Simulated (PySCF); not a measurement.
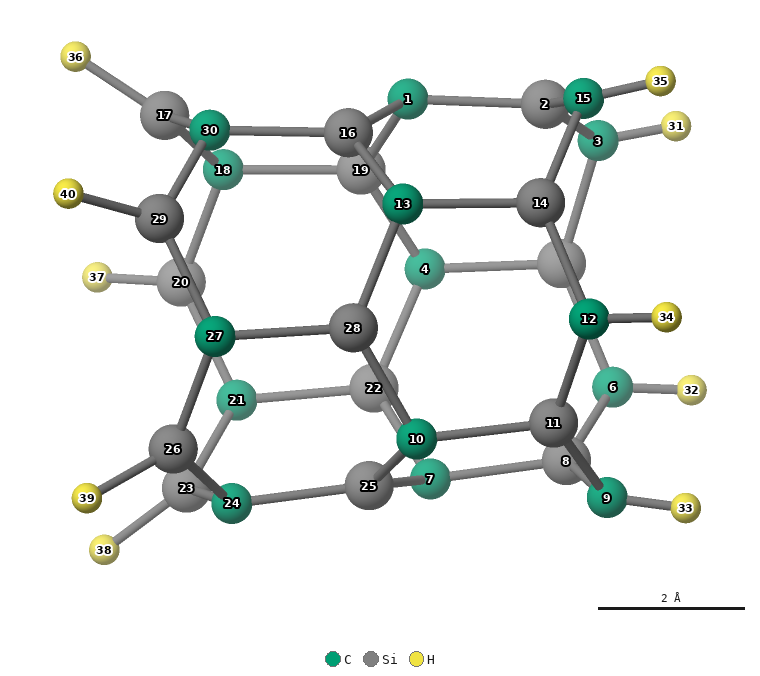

Figure 1. The input geometry (ball-and-stick view, seen at a tilt; atoms are numbered from 1 in the order of the input). Bond lengths as drawn: C–H 1.09 Å, C–Si 1.82 to 1.90 Å and H–Si 1.48 Å.

# NMR shielding calculation, with input and output: C₁₅H₁₀Si₁₅

The run: NMR shielding calculation of C₁₅H₁₀Si₁₅ ((5,0) SiC nanotube piece). Method and program: GIAO KT3/pcSseg-1 NMR shielding, non-relativistic, gas phase (PySCF 2.14.0).

The run did not end well. The geometry comes from this level: GFN2-xTB.

## Input file
```
{"job": {"kind": "nmr", "xc": "KT3", "basis": "pcSseg-1", "pop": false}, "charge": 0, "multiplicity": 1}
C      2.244420     1.631667    -0.420504
Si     2.105286     1.530497    -2.304555
C      0.901146     2.773080    -2.921514
C     -0.858794     2.643459    -0.422488
Si    -0.804374     2.477469    -2.306313
C     -2.357561     1.713660    -2.921498
C     -2.774791     0.001105    -0.421476
Si    -2.601632     0.000766    -2.305345
C     -2.358468    -1.712806    -2.919974
C     -0.858988    -2.640908    -0.419925
Si    -0.805115    -2.474956    -2.303715
C      0.899745    -2.771892    -2.919027
C      2.245320    -1.631528    -0.419603
Si     2.105890    -1.530184    -2.303973
C      2.914455     0.000353    -2.919551
Si     2.577393     0.000381     0.343225
Si     2.202918     1.601609     2.931516
C      0.841920     2.592315     2.237787
Si     0.795195     2.452562     0.341395
Si    -0.840800     2.589374     2.933107
C     -2.203875     1.602327     2.238003
Si    -2.084636     1.516575     0.341326
Si    -2.720757     0.000672     2.933071
C     -2.206565    -1.602442     2.239273
Si    -2.085725    -1.514310     0.342643
Si    -0.842963    -2.590390     2.932578
C      0.840776    -2.590219     2.239715
Si     0.795510    -2.450979     0.343247
Si     2.200341    -1.598699     2.934386
C      2.725091     0.000320     2.239768
H      0.965743     2.965785    -3.993123
H     -2.523205     1.833242    -3.992732
H     -2.522460    -1.832634    -3.991394
H      0.962937    -2.966786    -3.990197
H      3.118995     0.000604    -3.990913
H      2.916283     2.120744     4.120048
H     -1.111474     3.427683     4.122872
H     -3.599524     0.002366     4.124623
H     -1.113802    -3.431339     4.120464
H      2.906143    -2.114723     4.128365
```

The first line tells a small driver script what to run in PySCF; the rest is the geometry in Å.

Run on 2 CPU threads, shared host.

Launched with:
```bash
OMP_NUM_THREADS=2 python <driver script> task.json out
```

## Output
```
start: PBE on a coarse grid of 43822 points
cycle   1  E = -4914.9797850873  dE =  5.163e+00  |g| = 2.129e+00  |ddm| = 8.003e+00
cycle   2  E = -4902.6308469823  dE =  1.235e+01  |g| = 5.668e+00  |ddm| = 1.173e+01
cycle   3  E = -4897.4925464683  dE =  5.138e+00  |g| = 6.060e+00  |ddm| = 1.589e+01
cycle   4  E = -4916.0312033836  dE = -1.854e+01  |g| = 8.444e-01  |ddm| = 1.176e+01
cycle   5  E = -4915.3980712081  dE =  6.331e-01  |g| = 1.555e+00  |ddm| = 3.601e+00
cycle   6  E = -4916.1732514852  dE = -7.752e-01  |g| = 5.140e-01  |ddm| = 2.945e+00
cycle   7  E = -4916.0620747318  dE =  1.112e-01  |g| = 6.702e-01  |ddm| = 2.453e+00
cycle   8  E = -4916.1972524460  dE = -1.352e-01  |g| = 4.284e-01  |ddm| = 1.782e+00
cycle   9  E = -4916.2102813331  dE = -1.303e-02  |g| = 4.095e-01  |ddm| = 1.776e+00
cycle  10  E = -4916.1927649597  dE =  1.752e-02  |g| = 4.540e-01  |ddm| = 1.495e+00
cycle  11  E = -4916.1974657601  dE = -4.701e-03  |g| = 4.165e-01  |ddm| = 2.405e+00
...
cycle 121  E = -4963.8258614566  dE = -1.569e-05  |g| = 6.048e-03  |ddm| = 7.908e-03
cycle 122  E = -4963.8258743832  dE = -1.293e-05  |g| = 6.099e-03  |ddm| = 8.142e-03
cycle 123  E = -4963.8258871621  dE = -1.278e-05  |g| = 6.133e-03  |ddm| = 8.337e-03
cycle 124  E = -4963.8259033200  dE = -1.616e-05  |g| = 6.258e-03  |ddm| = 8.637e-03
cycle 125  E = -4963.8259191887  dE = -1.587e-05  |g| = 6.396e-03  |ddm| = 8.861e-03
cycle 126  E = -4963.8259391330  dE = -1.994e-05  |g| = 6.694e-03  |ddm| = 9.197e-03
cycle 127  E = -4963.8259521606  dE = -1.303e-05  |g| = 7.154e-03  |ddm| = 1.050e-02
cycle 128  E = -4963.8259699804  dE = -1.782e-05  |g| = 7.727e-03  |ddm| = 1.033e-02
cycle 129  E = -4963.8260034273  dE = -3.345e-05  |g| = 6.663e-03  |ddm| = 1.370e-02
cycle 130  E = -4963.8260324341  dE = -2.901e-05  |g| = 5.607e-03  |ddm| = 1.089e-02
SCF not converged, last energy = -4963.8260324341
```

## Outcome

```json
{"quantity": "outcome", "value": "not converged"}
{"quantity": "total energy", "value": "−4963.826032 hartree"}
{"quantity": "HOMO", "value": "−4.58 eV"}
{"quantity": "LUMO", "value": "3.23 eV"}
{"quantity": "dipole moment", "value": "1.08 D"}
{"quantity": "wall time", "value": "4.9 min (CPU time 9.2 min)"}
{"quantity": "peak memory", "value": "1.3 GiB"}
```

## What went wrong

The run did not converge. At least one of its steps failed, so the values that rest on that step are not results.

Hardware used: 2 threads of Arm Neoverse V2. The machine was shared with other jobs.
